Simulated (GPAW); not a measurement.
# Sr₃BiN: crystal density minus free atoms

Sr₃BiN, cubic, space group Pm3̄m (No. 221); a = 5.259 Å. The map shows the electron density less that of free, spherical, neutral atoms set at the same places, in a plane through a Sr atom and its nearest N neighbour. It comes from a density by PBE in GPAW (a 550 eV cutoff and 5 × 5 × 5 k-points). The geometry is the one relaxed with PBE. Green marks more electrons than in the free atoms, pink fewer; grey discs hide the 0.65 Å about each nucleus in or near the plane.

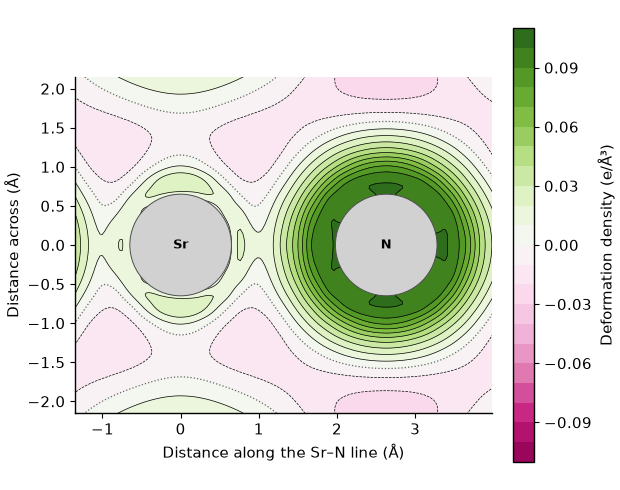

Sr and N are 2.63 Å apart. Halfway between them the deformation density is 0.036 e/Å³. Summed over the region nearest to each atom, the charges are N −0.73 e, Bi −0.27 e and Sr +0.33 e (positive: electrons lost). In the whole cell, more than half an ångström from the nuclei, the deformation density runs from −0.048 to 0.108 e/Å³. The run says nothing on whether this crystal structure is the stable one.

Unless a measurement is named, the values are calculated.

Cost of the run (GPAW, SCF and density, PBE, Sr3BiN, 5 atoms, k-mesh 5×5×5, cutoff 550 eV): 12 s of wall time on 4 MPI ranks of Intel Xeon at 2.60GHz (Ice Lake), shared host.
